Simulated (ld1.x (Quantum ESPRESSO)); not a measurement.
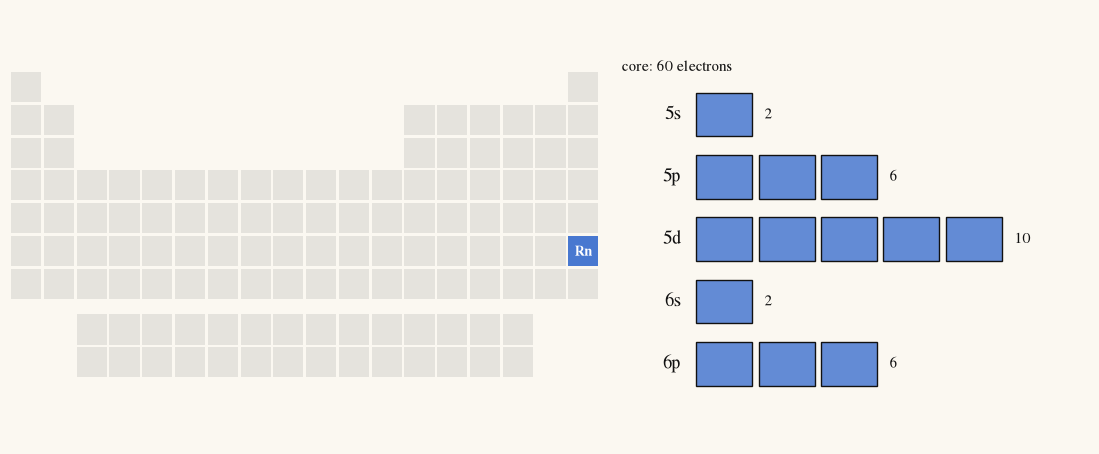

Left, the place of radon in the periodic table; right, the valence shells of the reference configuration: a box for each of the 2l + 1 orbitals, shaded by the share of the shell that is filled, with the electron count at the right.

# Pseudopotential generation for Rn (part 1 of 2)

Radon (Rn, Z = 86), core [Kr] 4d10 4f14, reference valence 5s2 5p6 5d10 6s2 6p6, valence charge 26. Computed at this level: TM potential, PBEsol, fully relativistic, made with ld1.x (Quantum ESPRESSO) 7.5.

**Input file**
```
 &input
   title='Rn', zed=86., rel=2, dft='PBESOL', iswitch=3,
   config='[Xe] 4f14 5d10 6s2 6p6', rel_dist='average',
   nld=5, rlderiv=1.55, eminld=-17.0, emaxld=5.0, deld=0.04
 /
 &inputp
   pseudotype=2, tm=.true., lloc=2,
   nlcc=.true., rcore=0.50,
   file_pseudopw='Rn.UPF', file_wfcaegen='ae.wfc', file_wfcncgen='nc.wfc', file_beta='beta', file_chi='chi'
 /
3
5S  1  0   2.00   0.00  1.40  1.40  0.0
5P  2  1   6.00   0.00  0.90  0.90  0.0
5D  3  2  10.00   0.00  1.10  1.10  0.0
 &test
   configts(1)='5s2 5p6 5d10 6s2 6p6'
 /
```

**Input of the test run**
```
 &input
   title='Rn', zed=86., rel=2, dft='PBESOL', iswitch=2,
   config='[Xe] 4f14 5d10 6s2 6p6', rel_dist='average'
 /
 &test
   file_pseudo='Rn.UPF', nconf=8,
   configts(1)='5s2 5p6 5d10 6s2 6p6',
   configts(2)='5s2 5p6 5d10 6s2 6p5',
   configts(3)='5s2 5p6 5d10 6s2 6p4',
   configts(4)='5s2 5p6 5d10 6s2 6p3',
   configts(5)='5s2 5p6 5d9 6s2 6p6',
   configts(6)='5s2 5p6 5d10 6s1 6p6',
   configts(7)='5s1 5p6 5d10 6s2 6p6',
   configts(8)='5s2 5p6 5d10 6s2 6p2'
 /
```

Hardware: 1 CPU thread, shared host.

Command:
```bash
ld1.x < Rn.in > Rn.out
```

**Output**
```
     Program LD1 v.7.5
     --------------------------- All-electron run ----------------------------

     Rn
     dirac relativistic calculation

     atomic number is 86.00
     dft =PBESOL   lsd =0 sic =0 latt =0  beta=0.20 tr2=1.0E-14
     Exchange-correlation= PBESOL
                           (   1   4  10   8   0   0   0)
     mesh =1285 r(mesh) =  99.05277 a.u. xmin = -7.00 dx = 0.01250
     1 Ry =  13.60569312 eV, c = 137.03599908

     n l j   nl                  e(Ry)          e(Ha)          e(eV)
     Spin orbit split results
     1 0 0.5 1S 1( 2.00)     -7233.9319     -3616.9659    -98422.6571
     2 0 0.5 2S 1( 2.00)     -1315.9558      -657.9779    -17904.4906
     2 1 0.5 2P 1( 2.00)     -1265.8808      -632.9404    -17223.1854
     2 1 1.5 2P 1( 4.00)     -1063.7400      -531.8700    -14472.9202
     3 0 0.5 3S 1( 2.00)      -322.6483      -161.3241     -4389.8536
     3 1 0.5 3P 1( 2.00)      -299.9953      -149.9976     -4081.6437
     3 1 1.5 3P 1( 4.00)      -254.2781      -127.1390     -3459.6296
     4 0 0.5 4S 1( 2.00)       -76.8671       -38.4335     -1045.8301
     4 1 0.5 4P 1( 2.00)       -66.8987       -33.4493      -910.2029
     4 1 1.5 4P 1( 4.00)       -55.4000       -27.7000      -753.7560
     3 2 1.5 3D 1( 4.00)      -217.6129      -108.8064     -2960.7741
     3 2 2.5 3D 1( 6.00)      -208.0431      -104.0215     -2830.5700
     5 0 0.5 5S 1( 2.00)       -14.7513        -7.3757      -200.7019
     5 1 0.5 5P 1( 2.00)       -11.1400        -5.5700      -151.5668
     5 1 1.5 5P 1( 4.00)        -8.7301        -4.3650      -118.7787
     4 2 1.5 4D 1( 4.00)       -39.3013       -19.6506      -534.7210
     4 2 2.5 4D 1( 6.00)       -37.1599       -18.5800      -505.5866
     4 3 2.5 4F 1( 6.00)       -16.1382        -8.0691      -219.5717
     4 3 3.5 4F 1( 8.00)       -15.6207        -7.8104      -212.5308
     5 2 1.5 5D 1( 4.00)        -3.5688        -1.7844       -48.5557
     5 2 2.5 5D 1( 6.00)        -3.2435        -1.6218       -44.1306
     6 0 0.5 6S 1( 2.00)        -1.6001        -0.8000       -21.7703
     6 1 0.5 6P 1( 2.00)        -0.7633        -0.3816       -10.3852
     6 1 1.5 6P 1( 4.00)        -0.5002        -0.2501        -6.8049
     Averaged results
     1 0     1S 1( 2.00)     -7233.9319     -3616.9659    -98422.6571
     2 0     2S 1( 2.00)     -1315.9558      -657.9779    -17904.4906
     2 1     2P 1( 6.00)     -1131.1203      -565.5601    -15389.6753
     3 0     3S 1( 2.00)      -322.6483      -161.3241     -4389.8536
     3 1     3P 1( 6.00)      -269.5171      -134.7586     -3666.9676
     4 0     4S 1( 2.00)       -76.8671       -38.4335     -1045.8301
     4 1     4P 1( 6.00)       -59.2329       -29.6165      -805.9050
     3 2     3D 1(10.00)      -211.8710      -105.9355     -2882.6516
     5 0     5S 1( 2.00)       -14.7513        -7.3757      -200.7019
     5 1     5P 1( 6.00)        -9.5334        -4.7667      -129.7081
     4 2     4D 1(10.00)       -38.0165       -19.0082      -517.2404
     4 3     4F 1(14.00)       -15.8425        -7.9213      -215.5483
     5 2     5D 1(10.00)        -3.3736        -1.6868       -45.9006
     6 0     6S 1( 2.00)        -1.6001        -0.8000       -21.7703
     6 1     6P 1( 6.00)        -0.5879        -0.2939        -7.9984

     final scf error:  9.3E-15 reached in  29 iterations

     Etot =  -47230.501154 Ry,  -23615.250577 Ha, -642603.704753 eV

     Ekin =   56062.499260 Ry,   28031.249630 Ha,  762769.160633 eV
     Encl = -120446.695689 Ry,  -60223.347844 Ha,-1638760.779219 eV
     Eh   =   17990.222578 Ry,    8995.111289 Ha,  244769.447608 eV
     Exc  =    -836.527303 Ry,    -418.263652 Ha,  -11381.533774 eV

     normalization and overlap integrals

     s(1S/1S) =  1.000000  <r> =   0.0150  <r2> =    0.0003  r(max) =   0.0092
     s(2S/2S) =  1.000000  <r> =   0.0625  <r2> =    0.0047  r(max) =   0.0534
     s(2P/2P) =  1.000000  <r> =   0.0510  <r2> =    0.0033  r(max) =   0.0396
     s(2P/2P) =  1.000000  <r> =   0.0605  <r2> =    0.0045  r(max) =   0.0472
     s(3S/3S) =  1.000000  <r> =   0.1625  <r2> =    0.0304  r(max) =   0.1508
     s(3P/3P) =  1.000000  <r> =   0.1533  <r2> =    0.0275  r(max) =   0.1399
     s(3P/3P) =  1.000000  <r> =   0.1704  <r2> =    0.0337  r(max) =   0.1566
     s(4S/4S) =  1.000000  <r> =   0.3565  <r2> =    0.1436  r(max) =   0.3398
     s(4P/4P) =  1.000000  <r> =   0.3564  <r2> =    0.1446  r(max) =   0.3356
     s(4P/4P) =  1.000000  <r> =   0.3917  <r2> =    0.1743  r(max) =   0.3663
     s(3D/3D) =  1.000000  <r> =   0.1475  <r2> =    0.0255  r(max) =   0.1219
     s(3D/3D) =  1.000000  <r> =   0.1527  <r2> =    0.0272  r(max) =   0.1250
     s(5S/5S) =  1.000000  <r> =   0.7693  <r2> =    0.6624  r(max) =   0.7194
     s(5P/5P) =  1.000000  <r> =   0.8113  <r2> =    0.7404  r(max) =   0.7469
     s(5P/5P) =  1.000000  <r> =   0.8958  <r2> =    0.9026  r(max) =   0.8254
     s(4D/4D) =  1.000000  <r> =   0.3925  <r2> =    0.1778  r(max) =   0.3572
     s(4D/4D) =  1.000000  <r> =   0.4035  <r2> =    0.1877  r(max) =   0.3663
     s(4F/4F) =  1.000000  <r> =   0.4044  <r2> =    0.1938  r(max) =   0.3192
     s(4F/4F) =  1.000000  <r> =   0.4102  <r2> =    0.1993  r(max) =   0.3232
     s(5D/5D) =  1.000000  <r> =   1.0583  <r2> =    1.2828  r(max) =   0.9237
     s(5D/5D) =  1.000000  <r> =   1.0935  <r2> =    1.3706  r(max) =   0.9471
     s(6S/6S) =  1.000000  <r> =   1.8669  <r2> =    3.9249  r(max) =   1.6416
     s(6P/6P) =  1.000000  <r> =   2.2312  <r2> =    5.6888  r(max) =   1.8835
     s(6P/6P) =  1.000000  <r> =   2.5902  <r2> =    7.7112  r(max) =   2.1343

     ------------------------ End of All-electron run ------------------------

     --------------------- Generating NC pseudopotential ---------------------

      Generating local pot.: lloc=2, j= 1.50, matching radius rcloc =   1.1000

      Generating local pot.: lloc=2, j= 2.50, matching radius rcloc =   1.1000

      Computing core charge for nlcc:

       r > 0.50 : true rho core
       r < 0.50 : rho core = a sin(br)/r    a= 199.99  b=   5.14

      Integrated core pseudo-charge :  35.45

     Fully relativistic calculation: |psi|^2

     Wfc 5S LC norm =  0.99911464 SC norm =  0.00088511 missing  0.00000025

     Wfc 5P LC norm =  0.99920471 SC norm =  0.00079503 missing  0.00000026

     Wfc 5P LC norm =  0.99932993 SC norm =  0.00066851 missing  0.00000156

      Wfc   5S  rcut= 1.413  Using Troullier-Martins method

      Wfc   5P  rcut= 0.901  Using Troullier-Martins method

      Wfc   5P  rcut= 0.901  Using Troullier-Martins method

     ------------------- End of pseudopotential generation -------------------

     --------------------------- All-electron run ----------------------------

     Rn
     dirac relativistic calculation

     atomic number is 86.00
     dft =PBESOL   lsd =0 sic =0 latt =0  beta=0.20 tr2=1.0E-14
     Exchange-correlation= PBESOL
                           (   1   4  10   8   0   0   0)
     mesh =1285 r(mesh) =  99.05277 a.u. xmin = -7.00 dx = 0.01250
     1 Ry =  13.60569312 eV, c = 137.03599908

     n l j   nl                  e(Ry)          e(Ha)          e(eV)
     Spin orbit split results
     1 0 0.5 1S 1( 2.00)     -7233.9319     -3616.9659    -98422.6571
     2 0 0.5 2S 1( 2.00)     -1315.9558      -657.9779    -17904.4906
     2 1 0.5 2P 1( 2.00)     -1265.8808      -632.9404    -17223.1854
     2 1 1.5 2P 1( 4.00)     -1063.7400      -531.8700    -14472.9202
     3 0 0.5 3S 1( 2.00)      -322.6483      -161.3241     -4389.8536
     3 1 0.5 3P 1( 2.00)      -299.9953      -149.9976     -4081.6437
     3 1 1.5 3P 1( 4.00)      -254.2781      -127.1390     -3459.6296
     4 0 0.5 4S 1( 2.00)       -76.8671       -38.4335     -1045.8301
     4 1 0.5 4P 1( 2.00)       -66.8987       -33.4493      -910.2029
     4 1 1.5 4P 1( 4.00)       -55.4000       -27.7000      -753.7560
     3 2 1.5 3D 1( 4.00)      -217.6129      -108.8064     -2960.7741
     3 2 2.5 3D 1( 6.00)      -208.0431      -104.0215     -2830.5700
     5 0 0.5 5S 1( 2.00)       -14.7513        -7.3757      -200.7019
     5 1 0.5 5P 1( 2.00)       -11.1400        -5.5700      -151.5668
     5 1 1.5 5P 1( 4.00)        -8.7301        -4.3650      -118.7787
     4 2 1.5 4D 1( 4.00)       -39.3013       -19.6506      -534.7210
     4 2 2.5 4D 1( 6.00)       -37.1599       -18.5800      -505.5866
     4 3 2.5 4F 1( 6.00)       -16.1382        -8.0691      -219.5717
     4 3 3.5 4F 1( 8.00)       -15.6207        -7.8104      -212.5308
     5 2 1.5 5D 1( 4.00)        -3.5688        -1.7844       -48.5557
     5 2 2.5 5D 1( 6.00)        -3.2435        -1.6218       -44.1306
     6 0 0.5 6S 1( 2.00)        -1.6001        -0.8000       -21.7703
     6 1 0.5 6P 1( 2.00)        -0.7633        -0.3816       -10.3852
     6 1 1.5 6P 1( 4.00)        -0.5002        -0.2501        -6.8049
     Averaged results
     1 0     1S 1( 2.00)     -7233.9319     -3616.9659    -98422.6571
     2 0     2S 1( 2.00)     -1315.9558      -657.9779    -17904.4906
     2 1     2P 1( 6.00)     -1131.1203      -565.5601    -15389.6753
     3 0     3S 1( 2.00)      -322.6483      -161.3241     -4389.8536
     3 1     3P 1( 6.00)      -269.5171      -134.7586     -3666.9676
     4 0     4S 1( 2.00)       -76.8671       -38.4335     -1045.8301
     4 1     4P 1( 6.00)       -59.2329       -29.6165      -805.9050
     3 2     3D 1(10.00)      -211.8710      -105.9355     -2882.6516
     5 0     5S 1( 2.00)       -14.7513        -7.3757      -200.7019
     5 1     5P 1( 6.00)        -9.5334        -4.7667      -129.7081
     4 2     4D 1(10.00)       -38.0165       -19.0082      -517.2404
     4 3     4F 1(14.00)       -15.8425        -7.9213      -215.5483
     5 2     5D 1(10.00)        -3.3736        -1.6868       -45.9006
     6 0     6S 1( 2.00)        -1.6001        -0.8000       -21.7703
     6 1     6P 1( 6.00)        -0.5879        -0.2939        -7.9984

     final scf error:  9.3E-15 reached in  29 iterations

     Etot =  -47230.501154 Ry,  -23615.250577 Ha, -642603.704753 eV

     Ekin =   56062.499260 Ry,   28031.249630 Ha,  762769.160633 eV
     Encl = -120446.695689 Ry,  -60223.347844 Ha,-1638760.779219 eV
     Eh   =   17990.222578 Ry,    8995.111289 Ha,  244769.447608 eV
     Exc  =    -836.527303 Ry,    -418.263652 Ha,  -11381.533774 eV

     normalization and overlap integrals

     s(1S/1S) =  1.000000  <r> =   0.0150  <r2> =    0.0003  r(max) =   0.0092
     s(2S/2S) =  1.000000  <r> =   0.0625  <r2> =    0.0047  r(max) =   0.0534
     s(2P/2P) =  1.000000  <r> =   0.0510  <r2> =    0.0033  r(max) =   0.0396
     s(2P/2P) =  1.000000  <r> =   0.0605  <r2> =    0.0045  r(max) =   0.0472
     s(3S/3S) =  1.000000  <r> =   0.1625  <r2> =    0.0304  r(max) =   0.1508
     s(3P/3P) =  1.000000  <r> =   0.1533  <r2> =    0.0275  r(max) =   0.1399
     s(3P/3P) =  1.000000  <r> =   0.1704  <r2> =    0.0337  r(max) =   0.1566
     s(4S/4S) =  1.000000  <r> =   0.3565  <r2> =    0.1436  r(max) =   0.3398
     s(4P/4P) =  1.000000  <r> =   0.3564  <r2> =    0.1446  r(max) =   0.3356
     s(4P/4P) =  1.000000  <r> =   0.3917  <r2> =    0.1743  r(max) =   0.3663
     s(3D/3D) =  1.000000  <r> =   0.1475  <r2> =    0.0255  r(max) =   0.1219
     s(3D/3D) =  1.000000  <r> =   0.1527  <r2> =    0.0272  r(max) =   0.1250
     s(5S/5S) =  1.000000  <r> =   0.7693  <r2> =    0.6624  r(max) =   0.7194
     s(5P/5P) =  1.000000  <r> =   0.8113  <r2> =    0.7404  r(max) =   0.7469
     s(5P/5P) =  1.000000  <r> =   0.8958  <r2> =    0.9026  r(max) =   0.8254
     s(4D/4D) =  1.000000  <r> =   0.3925  <r2> =    0.1778  r(max) =   0.3572
     s(4D/4D) =  1.000000  <r> =   0.4035  <r2> =    0.1877  r(max) =   0.3663
     s(4F/4F) =  1.000000  <r> =   0.4044  <r2> =    0.1938  r(max) =   0.3192
     s(4F/4F) =  1.000000  <r> =   0.4102  <r2> =    0.1993  r(max) =   0.3232
     s(5D/5D) =  1.000000  <r> =   1.0583  <r2> =    1.2828  r(max) =   0.9237
     s(5D/5D) =  1.000000  <r> =   1.0935  <r2> =    1.3706  r(max) =   0.9471
     s(6S/6S) =  1.000000  <r> =   1.8669  <r2> =    3.9249  r(max) =   1.6416
     s(6P/6P) =  1.000000  <r> =   2.2312  <r2> =    5.6888  r(max) =   1.8835
     s(6P/6P) =  1.000000  <r> =   2.5902  <r2> =    7.7112  r(max) =   2.1343

     ------------------------ End of All-electron run ------------------------

     Computing logarithmic derivative in   1.55181

       Warning: n=1, l=0 expected 0 nodes, found 1
       Setting wfc to zero for this iteration
       (This warning will only be printed once per wavefunction)

     Computing logarithmic derivative in   1.55181
     Computing the partial wave expansion
     R is outside the sphere for l=    0 j= 0.50
     R is outside the sphere for l=    1 j= 0.50
     R is outside the sphere for l=    1 j= 1.50
       no projector for channel:   2
       no projector for channel:   2

     ---------------------- Testing the pseudopotential ----------------------

     Rn
     dirac relativistic calculation

     atomic number is 86.00   valence charge is 26.00
     dft =PBESOL   lsd =0 sic =0 latt =0  beta=0.20 tr2=1.0E-14
     mesh =1285 r(mesh) =  99.05277 xmin = -7.00 dx = 0.01250

     n l  j  nl             e AE (Ry)       e PS (Ry)    De AE-PS (Ry)
     1 0 0.5 5S   1( 2.00)      -14.75131      -14.75130       -0.00001
     2 1 0.5 5P   1( 2.00)      -11.13996      -11.14000        0.00005
     2 1 1.5 5P   1( 4.00)       -8.73008       -8.73048        0.00040
     3 2 1.5 5D   1( 4.00)       -3.56878       -3.36935       -0.19942  !
     3 2 2.5 5D   1( 6.00)       -3.24354       -3.36935        0.12582  !
     2 0 0.5 6S   1( 2.00)       -1.60009       -1.52943       -0.07066  !
     3 1 0.5 6P   1( 2.00)       -0.76330       -0.81426        0.05096  !
     3 1 1.5 6P   1( 4.00)       -0.50015       -0.49420       -0.00595  !

     eps = 9.3E-15  iter = 19

     Etot =  -47230.501154 Ry,  -23615.250577 Ha, -642603.704753 eV
     Etotps =  -720.897922 Ry,    -360.448961 Ha,   -9808.315897 eV

     Ekin =     170.083788 Ry,      85.041894 Ha,    2314.107827 eV
     Encl =   -1166.094988 Ry,    -583.047494 Ha,  -15865.530554 eV
     Ehrt =     465.228891 Ry,     232.614445 Ha,    6329.761522 eV
     Ecxc =    -192.152712 Ry,     -96.076356 Ha,   -2614.370829 eV
     (Ecc =    -137.493150 Ry,     -68.746575 Ha,   -1870.689607 eV)
     Epseu=       2.037099 Ry,       1.018549 Ha,      27.716137 eV

     ---------------------- End of pseudopotential test ----------------------
```

**Output of the test run (extracts)**
```
     ---------------------- Testing the pseudopotential ----------------------

     Rn
     dirac relativistic calculation

     atomic number is 86.00   valence charge is 26.00
     dft =PBESOL   lsd =0 sic =0 latt =0  beta=0.20 tr2=1.0E-14
     mesh =1285 r(mesh) =  99.05277 xmin = -7.00 dx = 0.01250

     n l  j  nl             e AE (Ry)       e PS (Ry)    De AE-PS (Ry)
     1 0 0.5 5S   1( 2.00)      -14.75131      -14.75130       -0.00001
     2 1 0.5 5P   1( 2.00)      -11.13996      -11.14000        0.00005
     2 1 1.5 5P   1( 4.00)       -8.73008       -8.73048        0.00040
     3 2 1.5 5D   1( 4.00)       -3.56878       -3.36935       -0.19942  !
     3 2 2.5 5D   1( 6.00)       -3.24354       -3.36935        0.12582  !
     2 0 0.5 6S   1( 2.00)       -1.60009       -1.52943       -0.07066  !
     3 1 0.5 6P   1( 2.00)       -0.76330       -0.81426        0.05096  !
     3 1 1.5 6P   1( 4.00)       -0.50015       -0.49420       -0.00595  !

     eps = 9.6E-15  iter = 18

     Etot =  -47230.501154 Ry,  -23615.250577 Ha, -642603.704753 eV
     Etotps =  -720.897924 Ry,    -360.448962 Ha,   -9808.315930 eV

     Ekin =     170.083785 Ry,      85.041892 Ha,    2314.107782 eV
     Encl =   -1166.094987 Ry,    -583.047494 Ha,  -15865.530552 eV
     Ehrt =     465.228892 Ry,     232.614446 Ha,    6329.761531 eV
     Ecxc =    -192.152712 Ry,     -96.076356 Ha,   -2614.370828 eV
     (Ecc =    -137.493150 Ry,     -68.746575 Ha,   -1870.689607 eV)
     Epseu=       2.037099 Ry,       1.018549 Ha,      27.716137 eV

     ---------------------- End of pseudopotential test ----------------------

     ---------------------- Testing the pseudopotential ----------------------

     Rn
     dirac relativistic calculation

     atomic number is 86.00   valence charge is 26.00
     dft =PBESOL   lsd =0 sic =0 latt =0  beta=0.20 tr2=1.0E-14
     mesh =1285 r(mesh) =  99.05277 xmin = -7.00 dx = 0.01250

     n l  j  nl             e AE (Ry)       e PS (Ry)    De AE-PS (Ry)
     1 0 0.5 5S   1( 2.00)      -15.44588      -15.46003        0.01415  !
     2 1 0.5 5P   1( 2.00)      -11.83422      -11.84788        0.01366  !
     2 1 1.5 5P   1( 4.00)       -9.42365       -9.43725        0.01361  !
     3 2 1.5 5D   1( 4.00)       -4.25967       -4.07236       -0.18731  !
     3 2 2.5 5D   1( 6.00)       -3.93369       -4.07236        0.13866  !
     2 0 0.5 6S   1( 2.00)       -2.25487       -2.19536       -0.05951  !
     3 1 0.5 6P   1( 1.67)       -1.38895       -1.45937        0.07042  !
     3 1 1.5 6P   1( 3.33)       -1.09576       -1.10485        0.00909  !

     eps = 1.4E-15  iter = 33

     Etot =  -47229.616182 Ry,  -23614.808091 Ha, -642591.664084 eV
     Etotps =  -719.991890 Ry,    -359.995945 Ha,   -9795.988703 eV
     dEtot_ae =       0.884973 Ry
     dEtot_ps =       0.906034 Ry,   Delta E=      -0.021062 Ry

     Ekin =     169.433375 Ry,      84.716687 Ha,    2305.258504 eV
     Encl =   -1147.811448 Ry,    -573.905724 Ha,  -15616.770323 eV
     Ehrt =     447.669166 Ry,     223.834583 Ha,    6090.849292 eV
     Ecxc =    -191.380132 Ry,     -95.690066 Ha,   -2603.859352 eV
     (Ecc =    -137.493150 Ry,     -68.746575 Ha,   -1870.689607 eV)
     Epseu=       2.097150 Ry,       1.048575 Ha,      28.533175 eV

     ---------------------- End of pseudopotential test ----------------------

     ---------------------- Testing the pseudopotential ----------------------

     Rn
     dirac relativistic calculation

     atomic number is 86.00   valence charge is 26.00
     dft =PBESOL   lsd =0 sic =0 latt =0  beta=0.20 tr2=1.0E-14
     mesh =1285 r(mesh) =  99.05277 xmin = -7.00 dx = 0.01250

     n l  j  nl             e AE (Ry)       e PS (Ry)    De AE-PS (Ry)
     1 0 0.5 5S   1( 2.00)      -16.22298      -16.25050        0.02751  !
     2 1 0.5 5P   1( 2.00)      -12.61072      -12.63687        0.02615  !
     2 1 1.5 5P   1( 4.00)      -10.19880      -10.22444        0.02564  !
     3 2 1.5 5D   1( 4.00)       -5.03020       -4.85365       -0.17656  !
     3 2 2.5 5D   1( 6.00)       -4.70302       -4.85365        0.15063  !
     2 0 0.5 6S   1( 2.00)       -2.97361       -2.92620       -0.04740  !
     3 1 0.5 6P   1( 1.33)       -2.07488       -2.16753        0.09266  !
     3 1 1.5 6P   1( 2.67)       -1.74996       -1.77660        0.02664  !

     eps = 9.4E-15  iter = 16

     Etot =  -47228.094579 Ry,  -23614.047290 Ha, -642570.961630 eV
     Etotps =  -718.431414 Ry,    -359.215707 Ha,   -9774.757344 eV
     dEtot_ae =       2.406575 Ry
     dEtot_ps =       2.466511 Ry,   Delta E=      -0.059935 Ry

     Ekin =     168.443720 Ry,      84.221860 Ha,    2291.793567 eV
     Encl =   -1127.423201 Ry,    -563.711600 Ha,  -15339.374086 eV
     Ehrt =     428.880966 Ry,     214.440483 Ha,    5835.222804 eV
     Ecxc =    -190.490977 Ry,     -95.245489 Ha,   -2591.761780 eV
     (Ecc =    -137.493150 Ry,     -68.746575 Ha,   -1870.689607 eV)
     Epseu=       2.158078 Ry,       1.079039 Ha,      29.362151 eV

     ---------------------- End of pseudopotential test ----------------------
```

(Continued in part 2.) Outcome of the run: generated; the Bessel test doesn't meet the 5d3/2 level; no spin-orbit splitting in 5d; the pseudo-atom misses its reference levels by up to 2.71 eV (5d); ld1.x warns of wrong node counts.

Run time: the run behind this needed 3.9 s of wall time on one thread (processor not recorded).
